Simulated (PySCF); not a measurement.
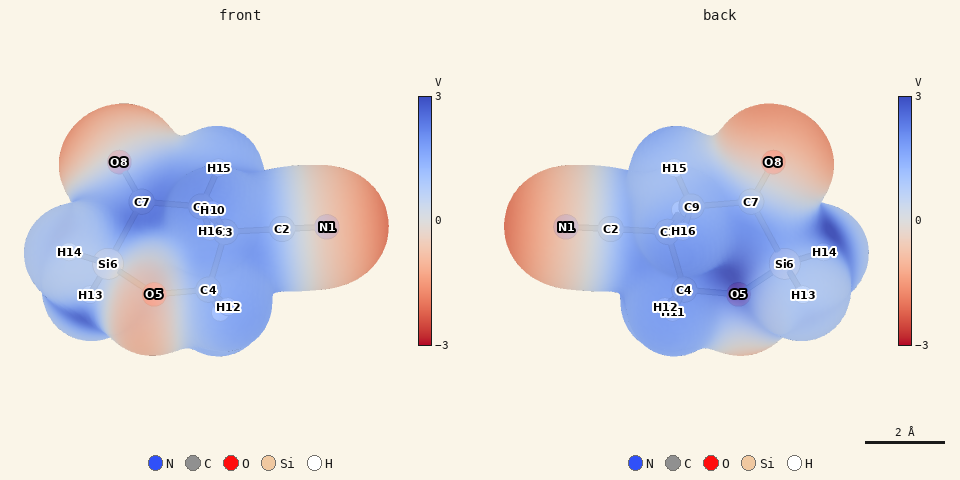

Figure 1: C5H7NO2Si. The electrostatic potential painted on the density surface at 0.004 e/bohr³, seen from the front and from behind; the colour scale runs from red (negative) to blue (positive).

Geometry: GFN2-xTB.

Level of theory: PySCF 2.14.0, PBE0/pcSseg-1, SCF density, gas phase, non-relativistic.

```tsv
atom	x (Å)	y (Å)	z (Å)
N	3.5397	0.2581	0.0529
C	2.4196	0.1221	0.2319
C	0.9972	-0.0360	0.4312
C	0.5224	-1.3142	-0.2785
O	-0.8233	-1.5830	-0.0179
Si	-2.0489	-0.5108	-0.0356
C	-1.2121	1.1973	0.2668
O	-1.7654	2.1894	0.6756
C	0.2710	1.2182	-0.0816
H	0.8090	-0.1496	1.5065
H	0.6821	-1.2177	-1.3597
H	1.0971	-2.1747	0.0818
H	-2.6869	-0.4462	-1.3507
H	-2.8870	-0.9270	1.0722
H	0.7324	2.1226	0.3258
H	0.3455	1.2604	-1.1731
```

Where is the surface potential most negative and most positive?

Answer. The most negative region (about −1.8 V) lies over N1, the most positive (about +2.8 V) over Si6. N1 is a likely acceptor of a hydrogen bond.

How polar is the molecule by this calculation?

Answer. Its dipole moment is 2.64 D.

Timing: the PBE0/pcSseg-1 NMR shielding run behind this (16 atoms in its input) needed 38 s of wall time on one thread of Arm Neoverse V1, with a peak memory of 0.85 GiB. The host was shared with other jobs.
